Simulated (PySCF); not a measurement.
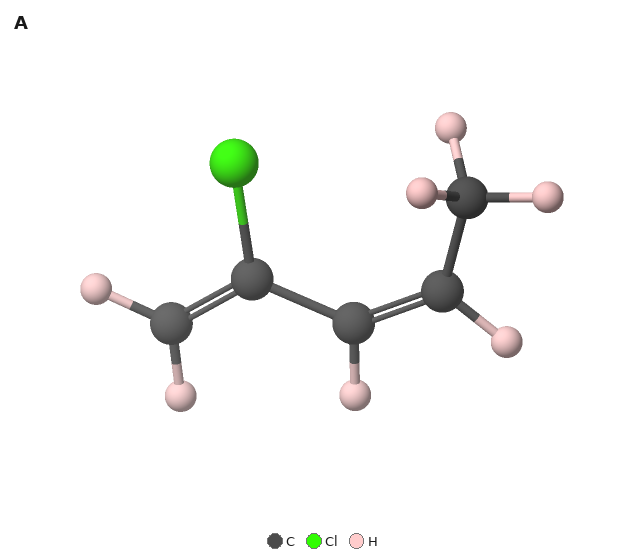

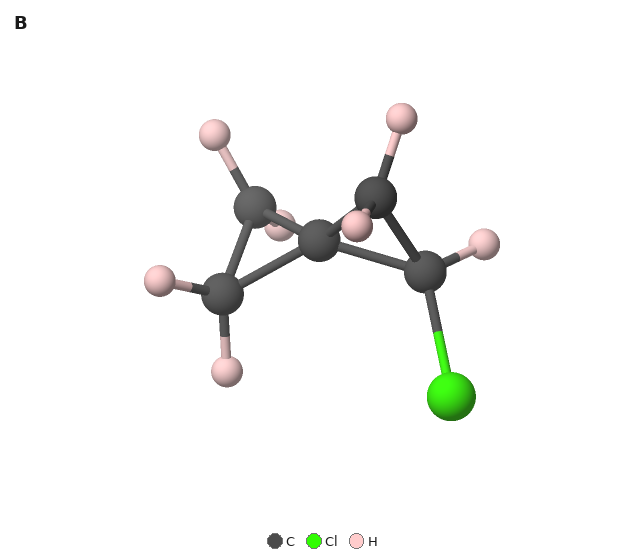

2 stationary structures of one formula. Geometries: PBE0-D3(BJ)/def2-SVP. Electronic energies: PBE0-D3(BJ)/def2-SVP (PySCF 2.14.0), without zero-point energy. No frequency run is at hand to confirm each as a minimum. Each is one conformer, not always the lowest.

Question: Which is lowest in energy, and by how much?

Answer: A is lowest; B lies 11.7 kcal/mol above it. A is `C=C(Cl)/C=C\C`, B is `Cl[C@@H]1CC12CC2`.

Of two timed runs behind this (PBE0-D3(BJ)/def2-SVP geometry optimisation; inputs of 13 atoms), the shorter needed 31 s of wall time and the longer 41 s, on one thread (processor not recorded).
